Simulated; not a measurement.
```tsv
atom	x (Å)	y (Å)	z (Å)
B	0.1261	-0.2135	-0.0104
C	-0.0063	0.0974	1.5278
H	-0.9046	0.6811	1.7342
H	-0.0876	-0.8226	2.1085
H	0.8420	0.6553	1.9170
N	1.2275	0.1971	-0.7697
H	1.2885	-0.0094	-1.7465
H	1.9937	0.7113	-0.3903
O	-0.8574	-0.9213	-0.6981
H	-1.6287	-1.2220	-0.2175
```

These are results of RKS BHLYP-D4/6-31G, not measurements.

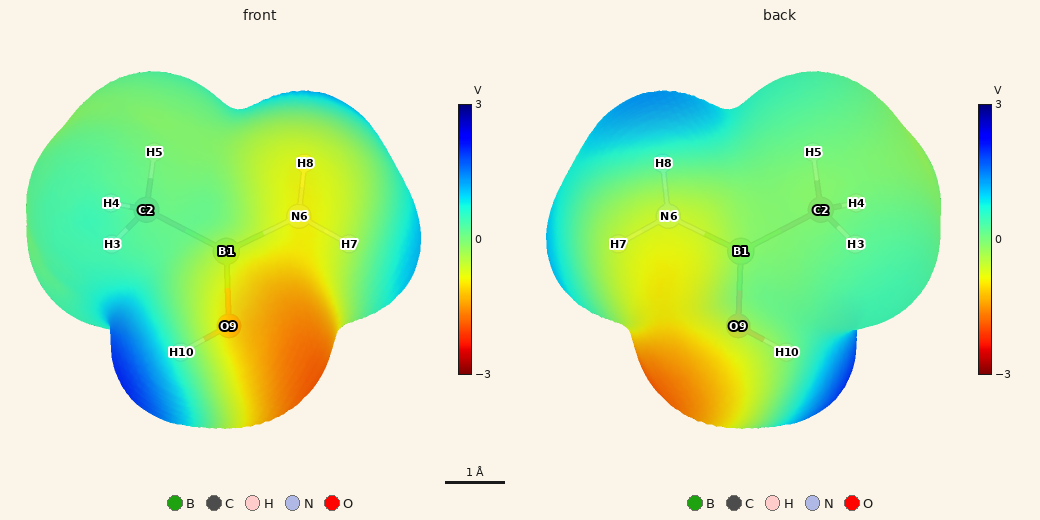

CH6BNO. The molecular electrostatic potential painted on the density surface at 0.001 e/bohr³, seen from the front and from behind; red is negative and blue positive.

Which sites attract a positive test charge, and which a negative one?

A positive charge is drawn to the negative regions and a negative charge to the positive ones. The most negative region (about −1.9 V) lies over O9, the most positive (about +2.0 V) over H10. O9 is a likely acceptor of a hydrogen bond.

Run time: the BHLYP-D4/6-31G relaxation behind this (10 atoms in its input) took 48 s on one thread of Arm Neoverse V1, with a peak memory of 0.15 GiB. The host was shared with other jobs. The program was a development build.
